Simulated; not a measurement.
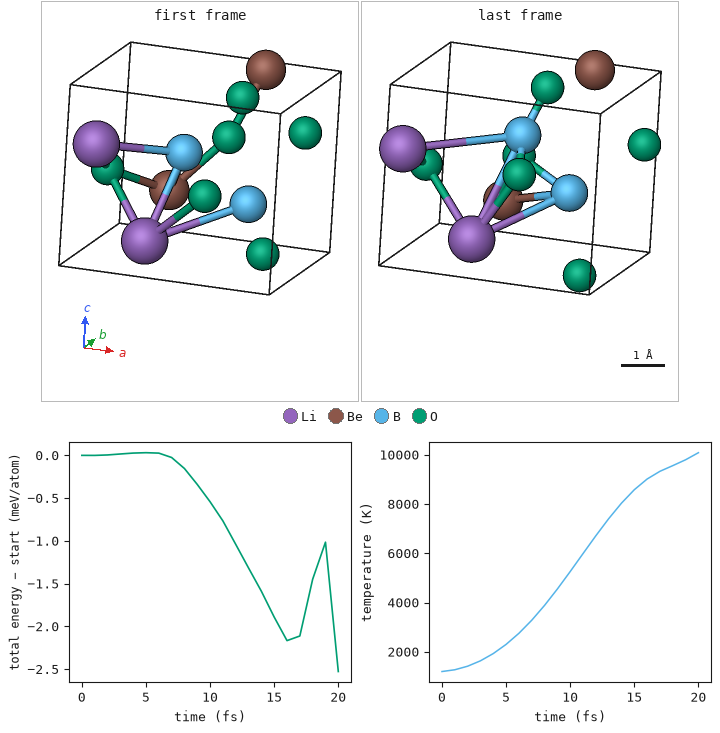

First-principles dynamics of an amorphous cell of composition LiBeBO$_{3}$ (12 atoms in the cell), 20 fs long. A ball-and-stick model of the simulation cell, seen slightly off an axis. Bonds to atoms that aren't drawn are left out.

Computed with an electronic-structure code, DFT, PAW plane waves, PBE. Settings: plane-wave cutoff 420 eV; k-point mesh 3 × 3 × 4; Gaussian smearing 0.1 eV; constant energy (NVE); velocities drawn for 1200 K; time step 1 fs.

**How well is the energy conserved, and can the run be trusted?**

The total energy stays between −2.5 and 0.031 meV per atom of its start. A straight-line fit has a slope that amounts to −2.5 meV per atom over 20 fs (0.4 % of the mean kinetic energy), and the ripple about it is 0.1 % of the kinetic energy's fluctuation. With a drift under 2 % and a ripple under 7 %, the integration is accurate. The mean temperature in the second half is 8161 K (standard deviation 1550 K). It is well above the start because potential energy is released as heat. The potential energy still changes at the end, so equilibrium isn't shown. The potential energy in the second half lies on average 826 meV per atom below the first frame.

Limits of the set-up: the periodic images lie only 4.2 Å apart, so the values are limited by the cell's size.

Cost: 64 s on 2 threads of Arm Neoverse V1 (shared host), peak memory 0.39 GiB.
